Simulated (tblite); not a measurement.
## Geometry relaxation, with input and output: C4H9ClO3Si

C4H9ClO3Si, computed with GFN2-xTB geometry optimisation, gas phase (tblite 0.8.0).

It belongs to a series of runs on one base structure; here: constitutional isomer.

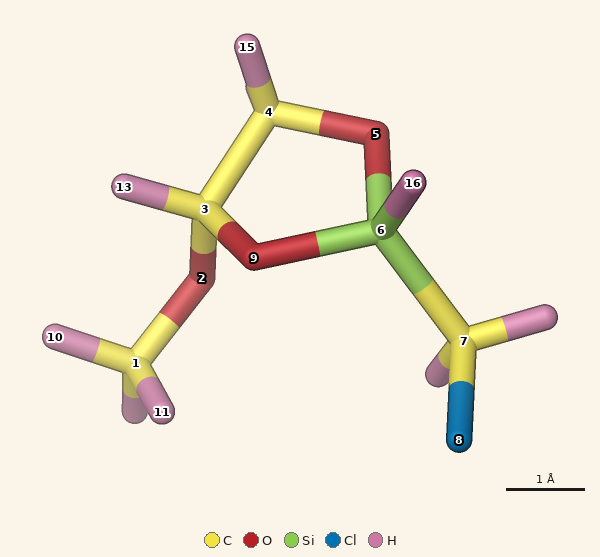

Figure 1. The structure as given in the input (stick view, seen at a tilt; atoms are numbered from 1 in the order of the input). Bond lengths as drawn: C–C 1.54 Å, C–Cl 1.77 Å, C–H 1.09 to 1.11 Å, C–O 1.41 to 1.45 Å, C–Si 1.85 Å, H–Si 1.49 Å and O–Si 1.67 to 1.69 Å.

**Input file**
```
{"job": {"kind": "relax", "xc": "GFN2-xTB", "basis": "xTB"}, "charge": 0, "multiplicity": 1}
C     -2.285300     0.260700    -1.084700
O     -1.449500     0.694100    -0.035700
C     -0.875500    -0.423300     0.688100
C     -0.103300     0.092600     1.911900
O      1.222200     0.447900     1.492800
Si     1.559900    -0.464400     0.111200
C      2.179600     0.548200    -1.306100
Cl     2.436100    -0.485800    -2.724100
O      0.051800    -1.148700    -0.124200
H     -3.125800    -0.338500    -0.690600
H     -1.734500    -0.307000    -1.831900
H     -2.711900     1.148900    -1.566200
H     -1.699300    -1.083000     1.020900
H     -0.573900     0.955900     2.378900
H     -0.003500    -0.700200     2.673000
H      2.505000    -1.538300     0.515700
H      1.466300     1.327600    -1.580900
H      3.133000     1.019600    -1.073400
```

The first line tells a small driver script what to run in tblite; the rest is the geometry in Å.

Launched with:
```bash
OMP_NUM_THREADS=1 python <driver script> task.json out
```

**What the program printed**
```
step      E/eV     max force
  0    -862.96075    2.067
  1    -863.11929    0.824
  2    -863.16213    0.365
  3    -863.17413    0.301
  4    -863.18881    0.242
  5    -863.19661    0.255
  6    -863.20580    0.208
  7    -863.21016    0.162
  8    -863.21376    0.160
  9    -863.21708    0.153
 10    -863.22061    0.155
 11    -863.22382    0.132
 12    -863.22675    0.125
 13    -863.22938    0.118
 14    -863.23172    0.123
 15    -863.23351    0.123
 16    -863.23476    0.110
 17    -863.23572    0.090
 18    -863.23653    0.065
 19    -863.23730    0.070
 20    -863.23819    0.064
 21    -863.23925    0.090
 22    -863.24042    0.098
 23    -863.24151    0.073
 24    -863.24246    0.071
 25    -863.24324    0.069
 26    -863.24380    0.058
 27    -863.24412    0.036
 28    -863.24432    0.038
 29    -863.24450    0.039
 30    -863.24471    0.042
 31    -863.24496    0.039
 32    -863.24522    0.038
 33    -863.24546    0.043
 34    -863.24573    0.043
 35    -863.24601    0.050
 36    -863.24627    0.043
 37    -863.24650    0.043
 38    -863.24672    0.042
 39    -863.24696    0.040
 40    -863.24724    0.036
 41    -863.24756    0.039
 42    -863.24793    0.044
 43    -863.24828    0.042
 44    -863.24854    0.030
 45    -863.24869    0.025
 46    -863.24879    0.028
 47    -863.24888    0.030
 48    -863.24898    0.029
 49    -863.24907    0.027
 50    -863.24915    0.021
 51    -863.24922    0.020
 52    -863.24930    0.025
 53    -863.24939    0.029
 54    -863.24947    0.027
 55    -863.24954    0.020
 56    -863.24963    0.026
 57    -863.24973    0.024
 58    -863.24981    0.016
 59    -863.24987    0.019
 60    -863.24994    0.022
 61    -863.25003    0.027
 62    -863.25015    0.030
 63    -863.25026    0.024
 64    -863.25034    0.021
 65    -863.25041    0.022
 66    -863.25049    0.029
 67    -863.25060    0.033
 68    -863.25072    0.027
 69    -863.25084    0.023
 70    -863.25093    0.019
 71    -863.25099    0.017
 72    -863.25105    0.016
 73    -863.25109    0.019
 74    -863.25115    0.022
 75    -863.25122    0.021
 76    -863.25132    0.023
 77    -863.25141    0.028
 78    -863.25151    0.031
 79    -863.25163    0.031
 80    -863.25178    0.033
 81    -863.25193    0.025
 82    -863.25207    0.022
 83    -863.25215    0.030
 84    -863.25221    0.019
 85    -863.25228    0.016
 86    -863.25242    0.018
 87    -863.25249    0.019
 88    -863.25258    0.020
 89    -863.25266    0.022
 90    -863.25282    0.034
 91    -863.25305    0.039
 92    -863.25335    0.044
 93    -863.25361    0.034
 94    -863.25379    0.030
 95    -863.25392    0.025
 96    -863.25404    0.025
 97    -863.25407    0.047
 98    -863.25422    0.025
 99    -863.25429    0.016
100    -863.25436    0.012
101    -863.25440    0.011
102    -863.25443    0.013
103    -863.25446    0.013
104    -863.25448    0.011
105    -863.25451    0.012
106    -863.25454    0.010
```

**Trajectory as extended XYZ (Å, eV, eV/Å), 6 of the 107 frames kept, from step=0 to step=106**
```
18
Properties=species:S:1:pos:R:3:forces:R:3 step=0 energy=-862.96075
C    -2.2853    0.2607   -1.0847   -0.4870   0.2150  -0.0280
O    -1.4495    0.6941   -0.0357    0.7590  -1.3550   0.7880
C    -0.8755   -0.4233    0.6881   -0.1050   0.5890  -0.6580
C    -0.1033    0.0926    1.9119    0.9330   0.1230  -0.0620
O     1.2222    0.4479    1.4928   -0.9670  -0.9380  -1.0340
Si    1.5599   -0.4644    0.1112   -0.4580  -0.8610   1.8230
C     2.1796    0.5482   -1.3061    0.1990   0.7960  -0.5000
Cl    2.4361   -0.4858   -2.7241    0.0100  -0.0120  -0.0120
O     0.0518   -1.1487   -0.1242   -0.1910   1.2350   0.9660
H    -3.1258   -0.3385   -0.6906    0.2600   0.0140  -0.0990
H    -1.7345   -0.3070   -1.8319    0.0770  -0.1730  -0.0130
H    -2.7119    1.1489   -1.5662    0.2290  -0.0490   0.2130
H    -1.6993   -1.0830    1.0209    0.2850  -0.0540  -0.3160
H    -0.5739    0.9559    2.3789   -0.0330   0.1070  -0.2260
H    -0.0035   -0.7002    2.6730   -0.1330   0.0980  -0.3440
H     2.5050   -1.5383    0.5157   -0.4260   0.2800  -0.2280
H     1.4663    1.3276   -1.5809    0.0900   0.0120  -0.1750
H     3.1330    1.0196   -1.0734   -0.0410  -0.0280  -0.0940
18
Properties=species:S:1:pos:R:3:forces:R:3 step=21 energy=-863.23925
C    -2.2737    0.2547   -1.0547   -0.0220  -0.0190   0.0190
O    -1.4816    0.6187    0.0601    0.0100   0.0490  -0.0220
C    -0.8804   -0.4524    0.7058   -0.0410   0.0460  -0.0440
C    -0.1025    0.1207    1.9014    0.0290  -0.0030  -0.0060
O     1.1897    0.4093    1.4538    0.0080  -0.0120  -0.0280
Si    1.5488   -0.4893    0.1328    0.0110   0.0230  -0.0150
C     2.1832    0.5932   -1.2929    0.0290  -0.0140  -0.0840
Cl    2.4575   -0.4842   -2.6859    0.0100   0.0220   0.0200
O     0.0428   -1.0930   -0.1183   -0.0050  -0.0040   0.0310
H    -3.1217   -0.3541   -0.7242   -0.0510  -0.0210  -0.0420
H    -1.6922   -0.3090   -1.7889    0.0220   0.0210   0.0160
H    -2.6304    1.1847   -1.4938    0.0210  -0.0370   0.0340
H    -1.6337   -1.1985    1.0049   -0.0010  -0.0350   0.0320
H    -0.5851    1.0351    2.2474    0.0480   0.0140   0.0080
H    -0.0438   -0.6133    2.7079   -0.0560  -0.0130   0.0240
H     2.3927   -1.6364    0.4282    0.0090   0.0150  -0.0190
H     1.4813    1.3578   -1.6255    0.0040  -0.0230   0.0320
H     3.1402    1.0625   -1.0833   -0.0230  -0.0090   0.0450
18
Properties=species:S:1:pos:R:3:forces:R:3 step=42 energy=-863.24793
C    -2.2851    0.2374   -1.0472   -0.0100   0.0060  -0.0120
O    -1.5302    0.6225    0.0871    0.0230  -0.0020  -0.0330
C    -0.8962   -0.4365    0.7204   -0.0110  -0.0070   0.0180
C    -0.0862    0.1400    1.8974   -0.0120  -0.0010  -0.0120
O     1.2190    0.3519    1.4466    0.0010   0.0240   0.0220
Si    1.5301   -0.5231    0.0993   -0.0080   0.0020   0.0170
C     2.1906    0.5903   -1.2926   -0.0030   0.0170   0.0300
Cl    2.5535   -0.4315   -2.7005    0.0250  -0.0260  -0.0260
O     0.0033   -1.0794   -0.1286   -0.0110   0.0080   0.0120
H    -3.1201   -0.4079   -0.7534   -0.0020  -0.0030   0.0110
H    -1.6612   -0.2917   -1.7718    0.0060   0.0020   0.0080
H    -2.6621    1.1576   -1.4850   -0.0220   0.0210   0.0040
H    -1.6343   -1.1878    1.0480    0.0070  -0.0260   0.0080
H    -0.5184    1.0915    2.2114    0.0100  -0.0160  -0.0150
H    -0.0752   -0.5656    2.7332    0.0130   0.0170  -0.0250
H     2.3549   -1.6909    0.3592    0.0040  -0.0100  -0.0210
H     1.4883    1.3506   -1.6306   -0.0380  -0.0010   0.0060
H     3.1207    1.0790   -1.0180    0.0280  -0.0050   0.0100
18
Properties=species:S:1:pos:R:3:forces:R:3 step=64 energy=-863.25034
C    -2.3074    0.2370   -1.0410   -0.0030   0.0030  -0.0050
O    -1.5260    0.6221    0.0748    0.0020   0.0020  -0.0020
C    -0.8957   -0.4347    0.7159    0.0020   0.0050   0.0000
C    -0.0773    0.1518    1.8826    0.0060   0.0060   0.0060
O     1.2328    0.3349    1.4352    0.0050   0.0030  -0.0010
Si    1.5295   -0.5476    0.0900    0.0030  -0.0010  -0.0020
C     2.2015    0.5870   -1.2792    0.0030  -0.0090  -0.0110
Cl    2.6502   -0.4133   -2.6803    0.0060   0.0000  -0.0030
O    -0.0034   -1.0919   -0.1290    0.0000   0.0170  -0.0110
H    -3.1146   -0.4368   -0.7335    0.0030   0.0000   0.0130
H    -1.6946   -0.2602   -1.7970    0.0080  -0.0070   0.0060
H    -2.7246    1.1555   -1.4459   -0.0090   0.0080   0.0000
H    -1.6360   -1.1789    1.0555    0.0090  -0.0100   0.0000
H    -0.4926    1.1174    2.1725   -0.0190   0.0000   0.0080
H    -0.0760   -0.5337    2.7334   -0.0160  -0.0070   0.0020
H     2.3395   -1.7297    0.3279    0.0050  -0.0030   0.0000
H     1.4801    1.3220   -1.6350    0.0050  -0.0070  -0.0050
H     3.1059    1.1054   -0.9719   -0.0080   0.0000   0.0030
18
Properties=species:S:1:pos:R:3:forces:R:3 step=85 energy=-863.25228
C    -2.3521    0.2442   -1.0172   -0.0020  -0.0020   0.0010
O    -1.5484    0.6309    0.0825   -0.0090   0.0000  -0.0070
C    -0.8911   -0.4244    0.6971   -0.0060   0.0000  -0.0060
C    -0.0742    0.1523    1.8706    0.0030  -0.0020  -0.0060
O     1.2434    0.3170    1.4393    0.0080   0.0100  -0.0080
Si    1.5421   -0.5494    0.0839   -0.0060   0.0010  -0.0030
C     2.2327    0.5778   -1.2816    0.0000   0.0060   0.0040
Cl    2.7913   -0.4387   -2.6297    0.0070   0.0050  -0.0020
O     0.0014   -1.0508   -0.1708   -0.0050  -0.0140   0.0040
H    -3.1350   -0.4514   -0.6947    0.0040   0.0060   0.0010
H    -1.7482   -0.2317   -1.7942   -0.0070   0.0050   0.0050
H    -2.8020    1.1578   -1.3992    0.0110  -0.0080   0.0080
H    -1.6139   -1.1899    1.0277   -0.0040   0.0000   0.0120
H    -0.4815    1.1233    2.1549   -0.0110   0.0000   0.0040
H    -0.0938   -0.5313    2.7225   -0.0010  -0.0080   0.0070
H     2.3326   -1.7449    0.3244   -0.0030   0.0070  -0.0030
H     1.4935    1.2658   -1.6909    0.0090  -0.0030  -0.0130
H     3.0945    1.1499   -0.9494    0.0120  -0.0040   0.0030
18
Properties=species:S:1:pos:R:3:forces:R:3 step=106 energy=-863.25454
C    -2.4246    0.2499   -0.9760   -0.0040  -0.0020  -0.0030
O    -1.5912    0.6345    0.1016   -0.0050  -0.0020  -0.0080
C    -0.8996   -0.4178    0.6805    0.0020   0.0020   0.0050
C    -0.0706    0.1505    1.8499    0.0010   0.0030   0.0020
O     1.2373    0.3389    1.4007   -0.0010  -0.0040   0.0010
Si    1.5334   -0.5367    0.0511    0.0040  -0.0020  -0.0020
C     2.2957    0.5684   -1.2934    0.0030  -0.0030   0.0050
Cl    3.0393   -0.4719   -2.5278    0.0050  -0.0010  -0.0060
O    -0.0135   -1.0102   -0.2185    0.0030  -0.0010  -0.0020
H    -3.1844   -0.4632   -0.6368    0.0010   0.0040  -0.0050
H    -1.8399   -0.2044   -1.7802   -0.0050   0.0020   0.0080
H    -2.9017    1.1610   -1.3291    0.0050  -0.0020   0.0040
H    -1.5999   -1.2040    1.0123    0.0020   0.0010   0.0040
H    -0.4856    1.1112    2.1575   -0.0040  -0.0020  -0.0010
H    -0.0698   -0.5480    2.6906    0.0040   0.0020  -0.0060
H     2.3006   -1.7461    0.3051   -0.0040  -0.0010   0.0040
H     1.5739    1.1982   -1.8109   -0.0020   0.0060   0.0040
H     3.0918    1.1960   -0.9016   -0.0050   0.0000  -0.0020
```

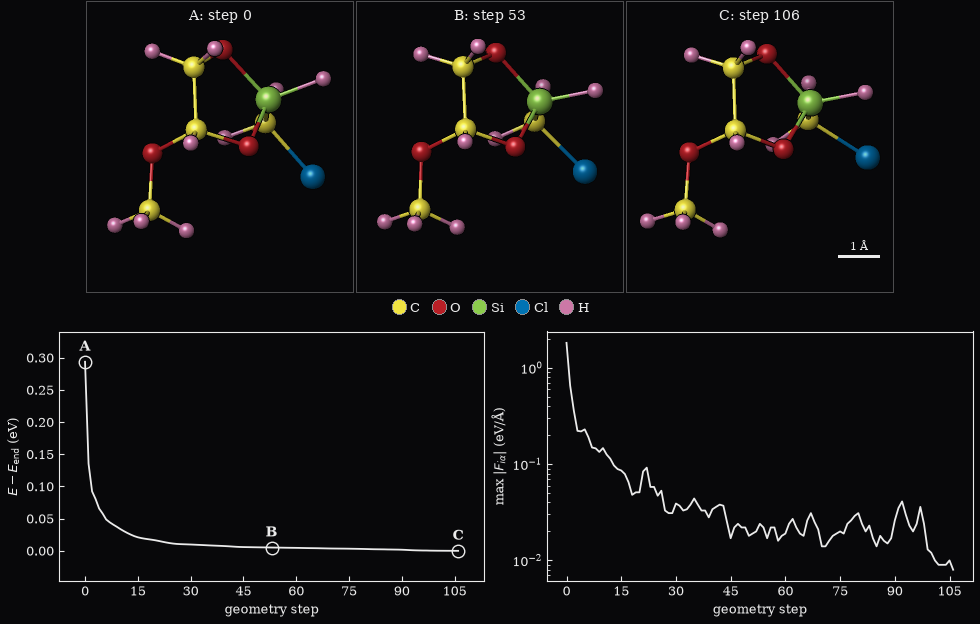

Figure 2. Frames of the relaxation (ball-and-stick view, seen at a tilt) above the curves, on which the letters mark them (steps are counted from 0).

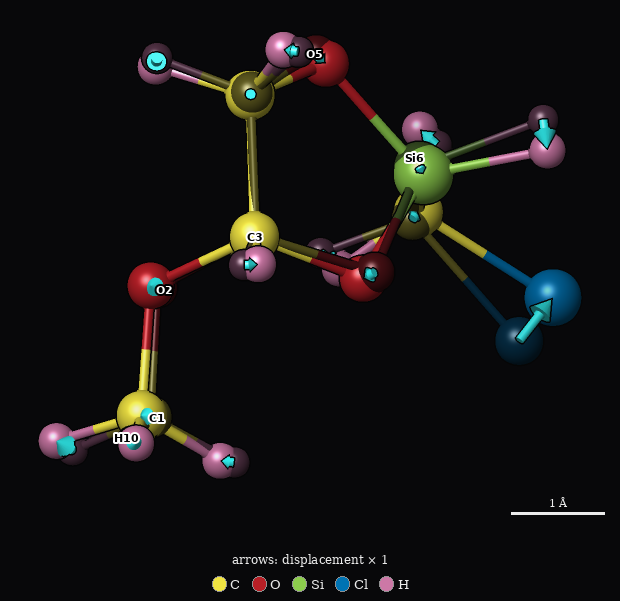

Figure 3. Start (faint) and end (solid) with the displacements as teal arrows, at true length (ball-and-stick view, seen at a tilt). The two geometries are laid on each other by the best rigid fit. Over 106 geometry steps the energy falls by 0.294 eV. Largest force component: 1.8 eV/Å at the start, 0.008 eV/Å at the end. The largest move after the best rigid fit is that of Cl8, 0.64 Å. By element the largest moves are Cl 0.64 Å, H 0.36 Å, O 0.20 Å, C 0.17 Å, Si 0.10 Å. Among the contacts that change: O2–C3 1.450 → 1.386 Å, O5–Si6 1.690 → 1.636 Å, Si6–C7 1.849 → 1.900 Å, C4–O5 1.435 → 1.396 Å. Among the angles that change: O5–Si6–H16 107.1° → 113.4°, C3–O9–Si6 107.3° → 111.8°, C4–O5–Si6 106.8° → 111.3°. (Atoms are counted from 1 in the order of the input.)

**Key numbers**

- outcome: converged
- total energy: −863.2545 eV
- hardware: 1 CPU thread, shared host
- wall time: 2.2 s
- peak memory: 0.18 GiB

Hardware used: one thread of Intel Xeon at 2.7 GHz. The machine was shared with other jobs.
